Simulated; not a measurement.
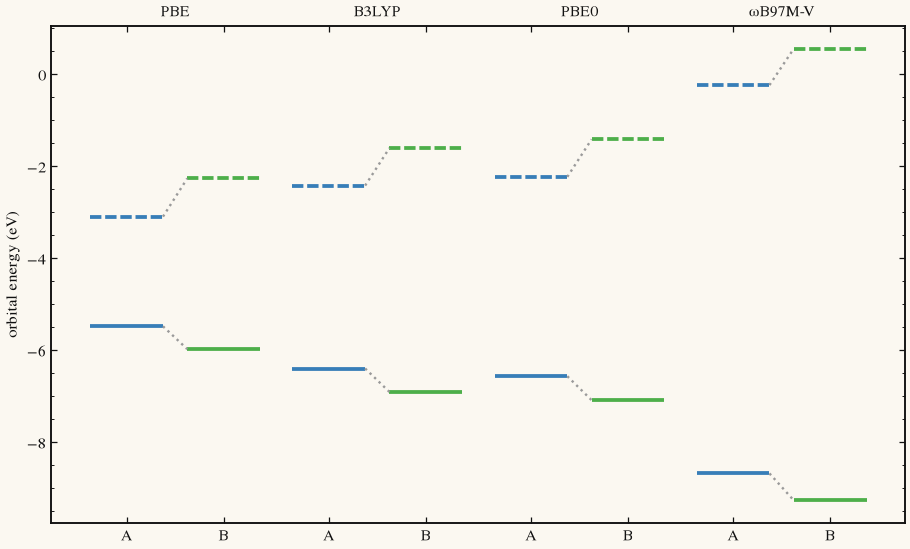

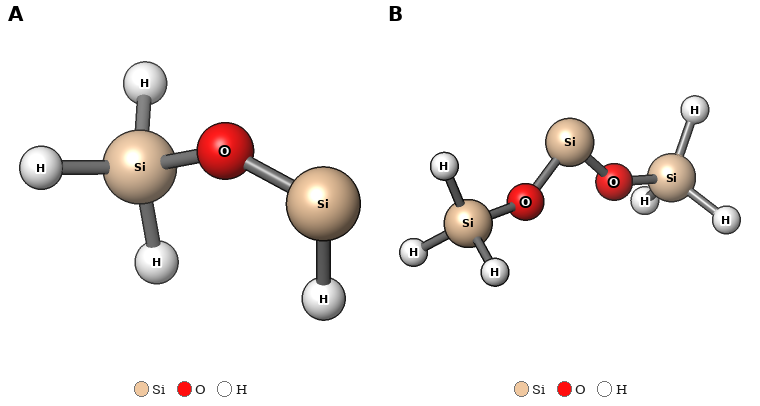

One change: A, Si₂H₄O (SMILES [SiH]O[SiH3]), becomes B, Si₃H₆O₂ (SMILES [SiH3]O[Si]O[SiH3]). H on Si is replaced by SiH₃O (bound through O). HOMO (solid) and LUMO (dashed) computed in def2-TZVPP at PBE0-D4/def2-TZVP geometries, both minima by their frequencies, gas phase. Empty levels above zero depend strongly on the basis.

### What does the change do to HOMO and LUMO?

PBE: the HOMO falls by 0.50 eV, the LUMO rises by 0.83 eV, and the separation goes from 2.38 to 3.71 eV. B3LYP: the HOMO falls by 0.51 eV, the LUMO rises by 0.82 eV, and the separation goes from 3.98 to 5.30 eV. PBE0: the HOMO falls by 0.52 eV, the LUMO rises by 0.82 eV, and the separation goes from 4.33 to 5.67 eV. ωB97M-V: the HOMO falls by 0.59 eV, the LUMO rises by 0.79 eV, and the separation goes from 8.44 to 9.82 eV.

### Do the functionals agree on the effect?

They agree on the direction for both levels; the HOMO shift lies between −0.59 and −0.50 eV and the LUMO shift between 0.79 and 0.83 eV, while the separations themselves differ by up to 6.1 eV between functionals.

Known limits of this run: one conformer of each flexible molecule.
